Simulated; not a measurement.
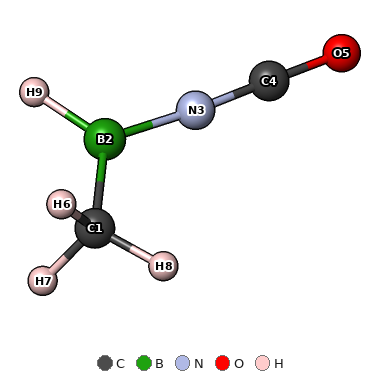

The system is C₂H₄BNO (SMILES CBN=C=O) with the probe H; the picture shows it without the atoms that are moved over the map. The probe is moved over a plane parallel to the molecule's main plane, 3.38 Å above it. Coordinates scanned: (1) x of the probe's H atom; (2) y of the probe's H atom. Nothing is relaxed (molecule and probe rigid). Grid: 17 × 11 points. Energies are in meV, from molecule and probe far apart, each relaxed in its own basis (no counterpoise correction). Computed with UKS B3LYP-D4/def2-SVP.

Range: x of the probe's H atom from −4.56 to 4.56 Å; y of the probe's H atom from −2.85 to 2.85 Å.

Question: What landscape does the calculation give?

Answer: The lowest grid point is at x of the probe's H atom = 1.14 Å, y of the probe's H atom = −0.57 Å [nearest 1 B at 3.38 Å and 1 H at 3.31 Å], −19.6 meV from molecule and probe far apart, each relaxed in its own basis (no counterpoise correction). It is the only kind of minimum in the scanned range. The highest grid point, x of the probe's H atom = −4.56 Å, y of the probe's H atom = −2.85 Å, lies 16.3 meV above the lowest. Fitted over the points near the minimum, the curvatures are about 0.0038 and 0.0063 eV/Å² along the soft and the stiff direction.

| y of the probe's H atom ↓, x of the probe's H atom → | −4.56 | −3.42 | −2.28 | −1.14 | 0.00 | 1.14 | 2.28 | 3.42 | 4.56 |
| --- | --- | --- | --- | --- | --- | --- | --- | --- | --- |
| 2.85 | −3.5 | −4.6 | −5.7 | −6.2 | −6.6 | −7.0 | −7.1 | −6.2 | −4.4 |
| 2.28 | −4.0 | −6.0 | −7.7 | −8.3 | −9.0 | −9.4 | −9.5 | −8.5 | −5.9 |
| 1.71 | −4.7 | −7.9 | −10.2 | −11.0 | −12.0 | −12.4 | −11.7 | −10.6 | −7.7 |
| 1.14 | −5.5 | −9.7 | −12.4 | −13.6 | −15.1 | −15.4 | −12.9 | −11.9 | −9.3 |
| 0.57 | −6.0 | −10.9 | −13.7 | −15.3 | −17.5 | −17.7 | −13.5 | −12.6 | −10.4 |
| 0.00 | −6.0 | −11.1 | −13.9 | −16.1 | −18.5 | −19.2 | −14.7 | −13.1 | −10.4 |
| −0.57 | −5.6 | −10.3 | −13.2 | −15.7 | −18.2 | −19.6 | −16.0 | −13.3 | −9.5 |
| −1.14 | −5.0 | −8.6 | −11.5 | −14.4 | −16.9 | −18.2 | −15.7 | −12.1 | −7.9 |
| −1.71 | −4.3 | −6.8 | −9.3 | −12.0 | −14.2 | −15.2 | −13.4 | −9.8 | −6.1 |
| −2.28 | −3.8 | −5.3 | −7.1 | −9.2 | −11.0 | −11.7 | −10.3 | −7.3 | −4.7 |
| −2.85 | −3.3 | −4.2 | −5.4 | −6.8 | −8.0 | −8.6 | −7.5 | −5.4 | −3.7 |

The table holds every second grid line.

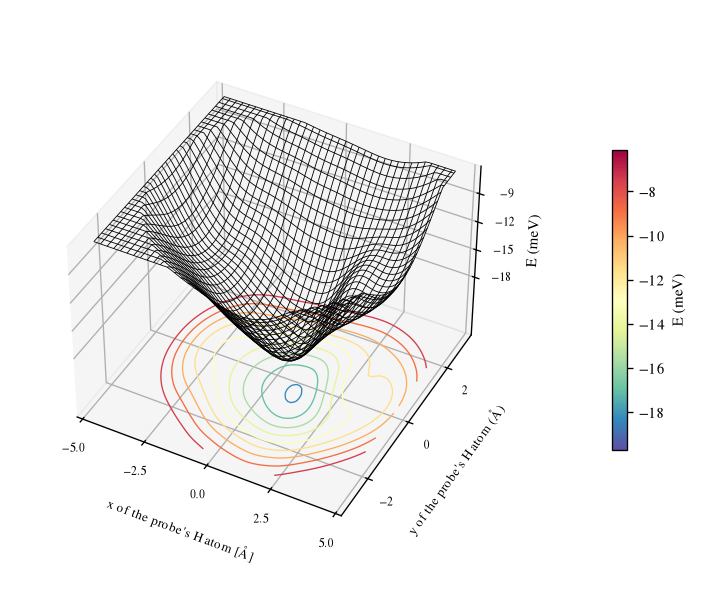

Drawn: a relief with its contours projected below, any walls above the top of the colour scale cut off. Between grid points the surface is interpolated.

Time for the 187 points that were run: 11 min on 1 thread of Intel(R) Xeon(R) 6975P-C (Granite Rapids), with other jobs on the host.
